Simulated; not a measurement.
# Two runs on C6HF5

System: C6HF5, charge −1, multiplicity 2.
Method of run 1: UKS r2SCAN-D4/def2-TZVPPD.

The geometry comes from this level: PBE0-D4/def2-TZVPD. Text and figures count atoms from 1; the logs count them from 0 in places.

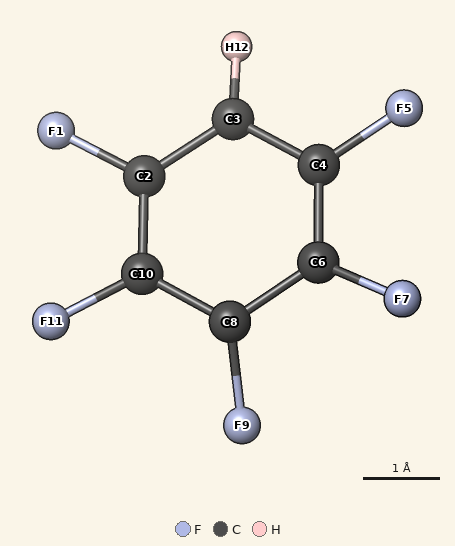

The structure (ball-and-stick view, seen at a tilt; atoms are numbered from 1 in the order of the input).

## Input file, run 1
```yaml
crystal:
  periodic: [false, false, false]
  atoms:
    - { symbol: F, position_ang: [2.66138422, -1.08068718, 0.13497235] }
    - { symbol: C, position_ang: [1.36593924, -0.67707504, 0.02594719] }
    - { symbol: C, position_ang: [0.37695995, -1.65632769, -0.0698966] }
    - { symbol: C, position_ang: [-0.94010353, -1.20040862, -0.00908887] }
    - { symbol: F, position_ang: [-1.93708885, -2.12427707, 0.06511891] }
    - { symbol: C, position_ang: [-1.25431637, 0.12839719, 0.05589202] }
    - { symbol: F, position_ang: [-2.55745945, 0.4907959, 0.25070517] }
    - { symbol: C, position_ang: [-0.25503978, 1.11789849, 0.08802793] }
    - { symbol: F, position_ang: [-0.51339482, 2.3053676, -0.64300363] }
    - { symbol: C, position_ang: [1.07389733, 0.65676265, 0.09128768] }
    - { symbol: F, position_ang: [2.08680743, 1.54480198, 0.32131136] }
    - { symbol: H, position_ang: [0.61496461, -2.69120821, -0.27711352] }
magnetization:
  spin_polarized: true
  initial_magnetization: 1
total_charge: -1
basis:
  gaussian: { orbitals: def2-TZVPPD.json }
hamiltonian:
  xc: r2scan
  dispersion: d4
```

Launched with:
```bash
dft run input.yaml --threads 8 --pin off --max-ram 22528MiB --backend cpu --events-out ev --progress --plain --runs-dir out
```

Hardware: 8 threads of Arm Neoverse V1, 24 GiB of memory available, shared host.

## Output (run 1)
```
Engine: dft, aarch64-unknown-linux-gnu
Functional definition: r2SCAN
  parameter k0 = 0.174
  parameter k1 = 0.065
  parameter a1 = 4.9479
  exchange = r2scan_x(k0 = k0, k1 = k1, a1 = a1)
  correlation = r2scan_c
2088 factors; their error is unknown
mean field evaluation 1: about -19813.4003 eV, gradient 4.1e1 eV
mean field evaluation 2: about -19798.2309 eV, gradient 6.6e1 eV
mean field evaluation 4: about -19820.6675 eV, gradient 6.8e0 eV
mean field evaluation 8: about -19820.8685 eV, gradient 1.9e-1 eV
mean field evaluation 16: about -19820.8300 eV, gradient 4.8e-3 eV
mean field -19820.83003563 eV, -728.4020687683 hartree, gradient 3.5e-5 eV, S^2 0.760172; 0 other end points of the search recorded, 0 dependent functions left out
reference -19820.83006964 eV, -728.4020700182 hartree; 42, 41 occupied and 397, 398 virtual orbitals, 2088 factors
Total energy: -19820.92889965 eV, -728.4057019541 hartree
```

Run 2 used a changed input.

## The two runs side by side

| quantity | run 1 | run 2 |
| --- | --- | --- |
| outcome | converged | converged |
| total energy (hartree) | −728.405702 | −728.008267 |
| ⟨S²⟩ | 0.760 | 0.754 |
| basis functions | 439 | 439 |
| wall time (shared host) | 21 s | 20 s |

What was changed in the input?

The change (lines with − go, lines with + come):
```diff
-  xc: r2scan
+  xc: pbe
```

The total energies belong to different methods, so their difference says nothing on which is more stable or more accurate. The functional changes from r2SCAN to PBE.

## Output (run 2)
```
Engine: dft, aarch64-unknown-linux-gnu
Functional definition: PBE
  parameter kappa = 0.804
  parameter beta = 0.06672455060314922
  exchange = pbe_x(kappa = kappa, mu = beta*pi^2/3)
  correlation = pbe_c(beta = beta)
2088 factors; their error is unknown
mean field evaluation 1: about -19799.4143 eV, gradient 4.8e1 eV
mean field evaluation 2: about -19757.4535 eV, gradient 9.7e1 eV
mean field evaluation 4: about -19809.1830 eV, gradient 1.2e1 eV
mean field evaluation 8: about -19809.7821 eV, gradient 1.8e-1 eV
mean field evaluation 16: about -19809.7351 eV, gradient 2.4e-3 eV
mean field evaluation 32: about -19807.5245 eV, gradient 2.6e0 eV
mean field -19809.73505817 eV, -727.9943358669 hartree, gradient 4.1e-5 eV, S^2 0.753614; 2 other end points of the search recorded, 0 dependent functions left out
reference -19809.73512429 eV, -727.9943382970 hartree; 42, 41 occupied and 397, 398 virtual orbitals, 2088 factors
Total energy: -19810.11414134 eV, -728.0082669164 hartree
```
